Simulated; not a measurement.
# Quasiparticle gap of Si5BPC5 (zincblende [110] superlattice)

Aim: the quasiparticle gap of Si5BPC5 (zincblende [110] superlattice), starting from PBEsol.

Method: PBEsol, then G0W0 on it, plane waves, PAW.

## (1) Starting point

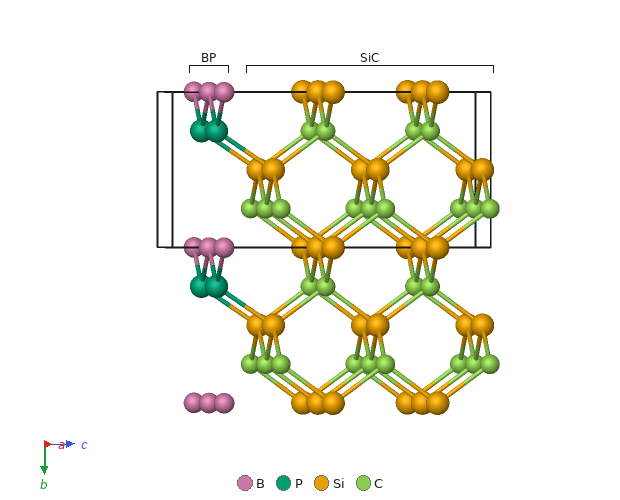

Start, viewed from the side, with the c axis across the page; boron pink, phosphorus teal, silicon orange, carbon green. 2×2×1 cells are drawn. Bonds to atoms that aren't drawn are left out. Some periodic images of atoms are drawn too.

The cell holds 12 atoms: 1 B, 1 P, 5 Si and 5 C. Its edges and angles: a = 3.145 Å, b = 4.448 Å, c = 9.185 Å, α = 90.0°, β = 90.0°, γ = 90.0°. It derives from BP. Regions: BP, 2 atoms (1 B and 1 P); SiC, 10 atoms (5 Si and 5 C). The structure's axis is c.

The start is a generated structure, not a measured one.

The logs state that the PAW files were generated under PBE.

## (2) Relaxation

The structure is relaxed first.

This step: DFT, PBEsol, plane waves, PAW; PAW set soft_1.

File input.yaml:

```yaml
crystal:
  lattice:
    - [3.1452109627, 0.0, 0.0]
    - [0.0, 4.448, 0.0]
    - [0.0, 0.0, 9.1849374628]
  atoms:
    - { symbol: B, position: [0.0, 0.0, 0.0821785512] }
    - { symbol: P, position: [0.5, 0.25, 0.0821785512] }
    - { symbol: Si, position: [0.5, 0.5, 0.2603930392] }
    - { symbol: C, position: [0.0, 0.75, 0.2603930392] }
    - { symbol: Si, position: [0.0, 0.0, 0.4247501416] }
    - { symbol: C, position: [0.5, 0.25, 0.4247501416] }
    - { symbol: Si, position: [0.5, 0.5, 0.589107244] }
    - { symbol: C, position: [0.0, 0.75, 0.589107244] }
    - { symbol: Si, position: [0.0, 0.0, 0.7534643464] }
    - { symbol: C, position: [0.5, 0.25, 0.7534643464] }
    - { symbol: Si, position: [0.5, 0.5, 0.9178214488] }
    - { symbol: C, position: [0.0, 0.75, 0.9178214488] }
kpoints:
  mp_grid: { grid: [6, 6, 2] }
hamiltonian:
  xc: pbesol
  pseudopotentials: { kind: paw, paw: { folder: soft_1 }, xc_functional: pbe }
scf:
  occupations: { method: fermi_dirac, width: 0.02 }
relax:
  f_tol: 0.015
  max_steps: 100
  cell: {}
```

The run is started by

```bash
$ dft run input.yaml --threads 4 --pin off --max-ram 17510MiB --backend cpu --events-out ev --progress --plain --runs-dir out
```

Numbers of over 12 decimals in the logs are rounded to 6 here.

Output:

```text
Engine: dft, aarch64-unknown-linux-gnu
Pseudopotentials: kind: paw
Pseudopotential: B, paw, valence charge 3, recommended cutoff 420 eV (normal), soft_1/B.paw
Pseudopotential: P, paw, valence charge 5, recommended cutoff 420 eV (normal), soft_1/P.paw
Pseudopotential: Si, paw, valence charge 4, recommended cutoff 420 eV (normal), soft_1/Si.paw
Pseudopotential: C, paw, valence charge 4, recommended cutoff 420 eV (normal), soft_1/C.paw
Functional definition: PBEsol
  exchange = pbesol_x
  correlation = pbesol_c
Crystal: 12 atoms, lattice volume = 128.496 Å³
Basis set: ecut = 420 eV, 2507 PW (Γ), exchange–correlation on 48×60×128 points (8 copies of the dense FFT grid, shifted against one another)
Bands: 36, of which v1, the nominal top of the filled ones, is band 24 counted from 1 (23 counted from 0)
Symmetry: 2 space group operations
Space group: Pm (ITA 6), of the structure as read, at distance tolerance 5.0e-5 Å
k-points: 32 of 72 (time reversal used)
Non-local potential: B, projectors of the file, l = 0: 2, l = 1: 2, l = 2: 1
Non-local potential: P, projectors of the file, l = 0: 2, l = 1: 2, l = 2: 1
Non-local potential: Si, projectors of the file, l = 0: 2, l = 1: 2, l = 2: 1
Non-local potential: C, projectors of the file, l = 0: 2, l = 1: 2, l = 2: 1
PAW form: soft (Blöchl's): semilocal exchange-correlation on the pseudo side does not see the compensation charge
PAW frozen core: B, regenerated for the run's functional, and the local potential with it (the file was generated under x = pbe(κ = 0.804, μ = 0.219515), c = pbe(β = 0.066725))
PAW frozen core: P, regenerated for the run's functional, and the local potential with it (the file was generated under x = pbe(κ = 0.804, μ = 0.219515), c = pbe(β = 0.066725))
PAW frozen core: Si, regenerated for the run's functional, and the local potential with it (the file was generated under x = pbe(κ = 0.804, μ = 0.219515), c = pbe(β = 0.066725))
PAW frozen core: C, regenerated for the run's functional, and the local potential with it (the file was generated under x = pbe(κ = 0.804, μ = 0.219515), c = pbe(β = 0.066725))
PAW one-centre angular grid: B, 110 points (default); XC on 64 Gauss nodes
PAW one-centre angular grid: P, 110 points (default); XC on 64 Gauss nodes
PAW one-centre angular grid: Si, 110 points (default); XC on 64 Gauss nodes
PAW one-centre angular grid: C, 110 points (default); XC on 64 Gauss nodes
Initial density: superposition of atomic densities (chi_scale 0.1, normalization cell, long waves kept (reshape's long-wave potential 0.19 eV rms))
Initial wavefunctions: pseudopotential atomic-orbital guess
Functional: x = pbesol(κ = 0.804, μ = 0.123457), c = pbesol(β = 0.046)
SCF iter   1: F=—  HF=-5239.744188 eV  |F-HF|=—  |Δ(HF+E_count)|=         —  Δρ=1.16e-1  dr2=2.05e1  ethr=3.10e-3  ⟨swp⟩=8.6  Hψ=6855  notcnv=0  defer=24
preconditioner: auto → Resta (q_TF=auto, 2.315 Å⁻¹)  ε∞=4.6  [insulator: Δε(μ)=2.060 eV  Ē_g=11.936 eV  σ=0.020 eV  W_gap=1.00  n_scr=22 (ndim 8)  ℏωp=22.7 eV  f_vac=0.000  D(μ)=0.00/eV (n_scr^D=0)  ε∞_Penn≈4.6]
SCF iter   2: F=—  HF=-5233.950813 eV  |F-HF|=—  |Δ(HF+E_count)|=    5.79e0  Δρ=4.46e-2  dr2=2.24e0  ethr=3.10e-3  ⟨swp⟩=3.6  Hψ=2633  notcnv=0  defer=169
SCF iter   3: F=—  HF=-5233.321494 eV  |F-HF|=—  |Δ(HF+E_count)|=   6.29e-1  Δρ=1.64e-2  dr2=2.67e-1  ethr=3.10e-3  ⟨swp⟩=3.5  Hψ=1998  notcnv=0  defer=169
SCF iter   4: F=—  HF=-5233.264401 eV  |F-HF|=—  |Δ(HF+E_count)|=   5.71e-2  Δρ=2.85e-3  dr2=1.09e-2  ethr=5.57e-4  ⟨swp⟩=3.7  Hψ=2247  notcnv=0  defer=165
SCF iter   5: F=—  HF=-5233.264316 eV  |F-HF|=—  |Δ(HF+E_count)|=   8.55e-5  Δρ=9.61e-4  dr2=1.08e-3  ethr=2.26e-5  ⟨swp⟩=3.3  Hψ=2059  notcnv=0  defer=165
SCF iter   6: F=—  HF=-5233.264575 eV  |F-HF|=—  |Δ(HF+E_count)|=   2.59e-4  Δρ=2.85e-4  dr2=9.12e-5  ethr=2.24e-6  ⟨swp⟩=2.2  Hψ=1676  notcnv=0  defer=165
SCF iter   7: F=—  HF=-5233.264564 eV  |F-HF|=—  |Δ(HF+E_count)|=   1.11e-5  Δρ=5.42e-5  dr2=3.89e-6  ethr=1.90e-7  ⟨swp⟩=2.6  Hψ=1789  notcnv=0  defer=165
SCF iter   8: F=—  HF=-5233.264564 eV  |F-HF|=—  |Δ(HF+E_count)|=   4.51e-7  Δρ=1.71e-5  dr2=5.10e-7  ethr=8.11e-9  ⟨swp⟩=2.0  Hψ=1642  notcnv=0  defer=165
SCF iter   9: F=-5233.264564 eV  HF=-5233.264564 eV  |F-HF|=1.86e-9  |Δ(HF+E_count)|=   5.67e-8  Δρ=3.18e-6  dr2=1.08e-8  ethr=2.08e-10  ⟨swp⟩=5.3  Hψ=4070  notcnv=0
SCF 1 converged in 9 iterations: F = -5233.264564 eV  dr2 = 1.08e-8
  greatest PAW one-centre occupation: 0.791 electrons in one spin orbital (limit 2), on the P atom at site 1 (counted from 0), in its partial waves of l = 0
relax step   1: F+E_penalty+E_count = -5233.26456432 eV  Δ(F+E_penalty+E_count) = +0.000e0 eV  max|allowed force component| = 8.348e0 eV/Å  Δτ_max = 0.0000 Å  P = +5.354 GPa  Ω = 128.496 Å³  (9 SCF iters, dr2 threshold 1.00e-7 eV, accepted)
[... from here on, the SCF cycles and remarks between the steps are left out ...]
relax step   2: F+E_penalty+E_count = -5235.67409801 eV  Δ(F+E_penalty+E_count) = -2.410e0 eV  max|allowed force component| = 1.316e0 eV/Å  Δτ_max = 0.1948 Å  P = -1.154 GPa  Ω = 128.945 Å³  energy of the carried Pulay correction = -3.679e-4 eV  (6 SCF iters, dr2 threshold 1.20e-6 eV, accepted)
relax step   3: F+E_penalty+E_count = -5235.85587775 eV  Δ(F+E_penalty+E_count) = -1.818e-1 eV  max|allowed force component| = 8.075e-1 eV/Å  Δτ_max = 0.0926 Å  P = -0.530 GPa  Ω = 128.138 Å³  energy of the carried Pulay correction = +2.951e-4 eV  (6 SCF iters, dr2 threshold 1.20e-6 eV, accepted)
relax step   4: F+E_penalty+E_count = -5235.90891213 eV  Δ(F+E_penalty+E_count) = -5.303e-2 eV  max|allowed force component| = 2.208e-1 eV/Å  Δτ_max = 0.0392 Å  P = +0.090 GPa  Ω = 127.672 Å³  energy of the carried Pulay correction = +6.796e-4 eV  (5 SCF iters, dr2 threshold 1.20e-6 eV, accepted)
relax step   5: F+E_penalty+E_count = -5235.91116078 eV  Δ(F+E_penalty+E_count) = -2.249e-3 eV  max|allowed force component| = 6.869e-2 eV/Å  Δτ_max = 0.0084 Å  P = +0.007 GPa  Ω = 127.737 Å³  energy of the carried Pulay correction = +6.261e-4 eV  (4 SCF iters, dr2 threshold 1.20e-6 eV, accepted)
relax step   6: F+E_penalty+E_count = -5235.91155634 eV  Δ(F+E_penalty+E_count) = -3.956e-4 eV  max|allowed force component| = 8.679e-3 eV/Å  Δτ_max = 0.0038 Å  P = +0.003 GPa  Ω = 127.733 Å³  energy of the carried Pulay correction = +6.289e-4 eV  (4 SCF iters, dr2 threshold 2.95e-7 eV, accepted)
relax step   7: F+E_penalty+E_count = -5235.91122189 eV  Δ(F+E_penalty+E_count) = +3.344e-4 eV  max|allowed force component| = 8.796e-3 eV/Å  Δτ_max = 0.0000 Å  P = +0.003 GPa  Ω = 127.733 Å³  stress off target by 5.54e-2 GPa  SCF on the basis re-selected at this cell (its energy is not comparable with the rows above)  (5 SCF iters)
relax step   8: F+E_penalty+E_count = -5235.91123212 eV  Δ(F+E_penalty+E_count) = -1.023e-5 eV  max|allowed force component| = 3.444e-3 eV/Å  Δτ_max = 0.0006 Å  P = +0.008 GPa  Ω = 127.731 Å³  energy of the carried Pulay correction = +1.533e-6 eV  (4 SCF iters, dr2 threshold 7.66e-9 eV, accepted)
relax step   9: F+E_penalty+E_count = -5235.91123234 eV  Δ(F+E_penalty+E_count) = -2.211e-7 eV  max|allowed force component| = 3.448e-3 eV/Å  Δτ_max = 0.0000 Å  P = +0.008 GPa  Ω = 127.731 Å³  stress off target by 2.39e-2 GPa  SCF on the basis re-selected at this cell (its energy is not comparable with the rows above)  (4 SCF iters)
basis re-selected at this cell: Δ(F+E_penalty+E_count) = -2.211e-7 eV, ΔP = -0.000 GPa vs the last step (what re-selecting the basis moved, of the pressure what is left beyond the Pulay correction that the steps carried, after the strain that the cell walked since its last selection, with what the two solves' SCF thresholds leave and, on support functions, any second-order correction that the steps lacked; it is no m [...]
SCF converged after 4 iterations
Free energy (F): -5235.911232 eV
Harris-Foulkes:  -5235.911232 eV  (|F-HF|=9.09e-12)
Internal energy: -5235.911219 eV  (E = F + TS)
E sigma→0 (E₀):  -5235.911226 eV
Entropy (-TS):   -0.000014 eV (-0.001 meV/atom)
Fermi energy:    10.100467 eV
--- Per-component energies (eV) ---
  E_band       = 159.464410
  E_kinetic    = 781.152765
  E_local      = -544.454877  (includes V_loc(G=0)·N_el)
  E_nonlocal   = 267.773699
  E_hartree    = 177.095041
  E_xc         = -628.801085
  E_vxc        = -642.066452  (∫ρ·V_xc dr)
  E_paw        = -3587.372220  (= ΣΔE_a)
  E_vpaw       = -57.131032  (= ΣTr[D̂ρ^β])
  E_aug_tail   = 0.000264  (compensation charges beyond the density's cutoff)
  E_ewald      = -1701.628919
  E_core_change = 0.324113  (= ΣΔE_core)
  E_smearing   = -0.000014  (= −TS)
  E_closure    = 0.000000  (closes the sum)
  Σ components = -5235.911232   (vs F -5235.911232, Δ=0.00e0)
--- Forces (eV/Å), atoms counted from 1 ---
  atom   1  B      0.00000000     0.00102653     0.00002643
  atom   2  P      0.00000000    -0.00344747    -0.00004682
  atom   3  Si     0.00000000     0.00081642    -0.00235505
  atom   4  C      0.00000000     0.00030389     0.00223040
  atom   5  Si     0.00000000    -0.00060073    -0.00193559
  atom   6  C      0.00000000     0.00092189     0.00118465
  atom   7  Si     0.00000000    -0.00078114    -0.00010639
  atom   8  C      0.00000000     0.00035362     0.00021432
  atom   9  Si     0.00000000    -0.00052343     0.00180306
  atom  10  C      0.00000000     0.00088770    -0.00130741
  atom  11  Si     0.00000000     0.00061179     0.00253150
  atom  12  C      0.00000000     0.00043237    -0.00223967
  max |Σ_I F_I| component: 1.44e-6 eV/Å
--- Stress (GPa, compression-positive) ---
        0.023921       0.000000       0.000000
        0.000000       0.016074      -0.000059
        0.000000      -0.000059      -0.015082
  P = ⅓ Tr σ = 0.0083 GPa (0.083 kbar)
--- Relaxed structure (7 steps of the walk, 7 accepted, 2 SCFs on fresh bases) ---
  F+E_penalty+E_count = -5235.91123234 eV   max|allowed force component| = 3.448e-3 eV/Å   (the final SCF, on the basis selected at the relaxed cell)
  cell:  # Å, volume = 127.7308 Å³
    - [3.104058, 0, 3.7112447073321788e-19]
    - [0, 4.417623, 1.0200916947724755e-6]
    - [1.0837921827899005e-18, 2.1064474871418287e-6, 9.314879]
  atoms:
    - { symbol: B, position: [1.8719179093312308e-18, -0.063064, 0.087952] }
    - { symbol: P, position: [0.5, 0.199321, 0.087952] }
    - { symbol: Si, position: [0.5, 0.520630, 0.268076] }
    - { symbol: C, position: [-3.151703835362045e-18, 0.759050, 0.250672] }
    - { symbol: Si, position: [-1.5537631195801709e-18, 0.010419, 0.419958] }
    - { symbol: C, position: [0.5, 0.258045, 0.425786] }
    - { symbol: Si, position: [0.5, 0.509054, 0.587953] }
    - { symbol: C, position: [-3.7467525104335374e-19, 0.758403, 0.587952] }
    - { symbol: Si, position: [8.050419226278122e-19, 0.010417, 0.755947] }
    - { symbol: C, position: [0.5, 0.258045, 0.750120] }
    - { symbol: Si, position: [0.5, 0.520632, 0.907829] }
    - { symbol: C, position: [2.4028292172672868e-18, 0.759049, 0.925233] }
```

Wall time 27 s (4 threads of Arm Neoverse V1, shared host); peak memory 0.46 GiB; 1.7 min of CPU time.

Step by step:

```
step  energy less that of the first step (eV)  largest force component (eV/Å)  pressure (GPa)  volume (Å³)
   1                                   0.0000                          8.3480            5.35       128.50
   2                                  -2.4095                          1.3164           -1.15       128.94
   3                                  -2.5913                          0.8075           -0.53       128.14
   4                                  -2.6443                          0.2208            0.09       127.67
   5                                  -2.6466                          0.0687            0.01       127.74
   6                                  -2.6470                          0.0087            0.00       127.73
  7*                                  -2.6467                          0.0088            0.00       127.73
   8                                  -2.6467                          0.0034            0.01       127.73
  9*                                  -2.6467                          0.0034            0.01       127.73
```

Relaxation steps marked * repeat the geometry before them on a plane-wave basis chosen anew for their cell, so energy and pressure can jump there.

Forces are held to the 2 operations that the run works with; a distortion that breaks them can't arise in this run.

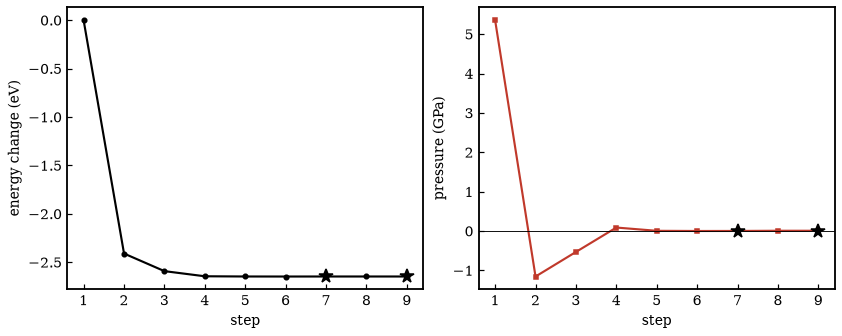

Energy and pressure along the relaxation. Stars mark steps on a basis chosen anew.

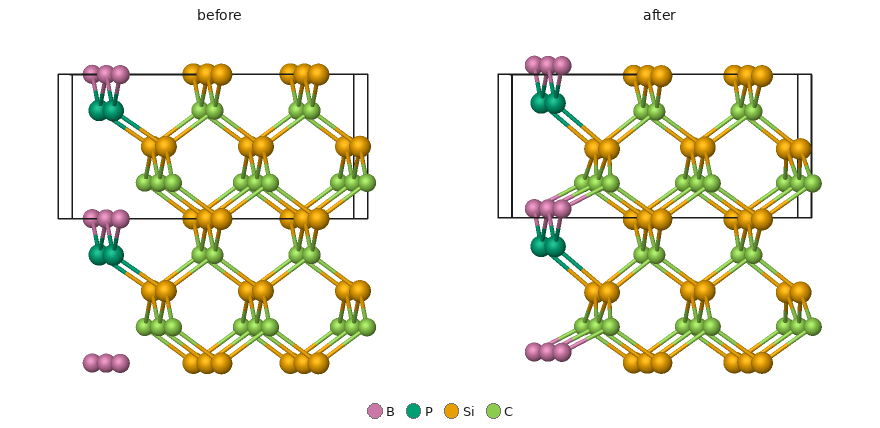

The structure before and after the relaxation, drawn at the same scale. Bonds to atoms that aren't drawn are left out.

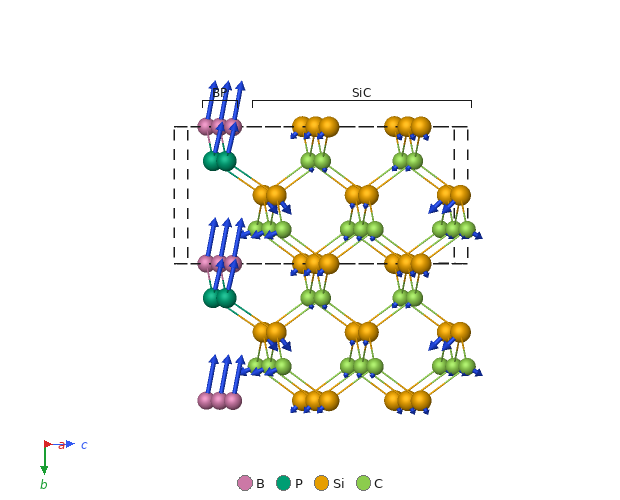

Displacements in the relaxation, exaggerated, measured against the changing cell; the longest in the cell stands for 0.28 Å. Bonds to atoms that aren't drawn are left out. 2×2×1 cells are drawn. Some periodic images of atoms are drawn too.

```
     cell as run  before  after  change
           a (Å)   3.145  3.104  -1.3 %
           b (Å)   4.448  4.418  -0.7 %
           c (Å)   9.185  9.315  +1.4 %
volume (Å³/atom)   10.71  10.64  -0.6 %
```

The atoms that moved most (Å, as changes of fractional coordinates times the final cell):

```
atom     dx      dy      dz  length
  B1  0.000  -0.279   0.054   0.284
  P2  0.000  -0.224   0.054   0.230
Si11  0.000   0.091  -0.093   0.130
 Si3  0.000   0.091   0.072   0.116
  C4  0.000   0.040  -0.091   0.099
 C12  0.000   0.040   0.069   0.080
 Si5  0.000   0.046  -0.045   0.064
 Si9  0.000   0.046   0.023   0.052
```

(Part 1 of 3 ends here.)

[Paths, hosts, dates, memory and timing lines, banners, echoed tables and standing remarks are left out of the program output.]

[Logs are printed without paths, hosts, clocks, repeated set-up lines and the standing remarks that a program may print on its own settings, such as how far it seeks lower states.]

[Runs of the session that timed out or met a known fault of the program may be left out.]

[Cells called generated may have been cut or substituted from an entry of the Crystallography Open Database or the Materials Project.]

[Hosts, paths, dates, database ids (printed as entryN), source tags and the programs' standing remarks are cut or masked in the printed files.]

[Where an RPA ε∞ is given, it is that of the G0W0 mesh and is not shown converged in it. Names of k-points follow the symmetry that the program found, which can be lower than the space group named. Band edges on a path are those of the sampled points; other points can move an edge, and change direct to indirect where valleys lie close.]

[Hybrid gaps are those of their k-mesh and are not shown converged in it.]
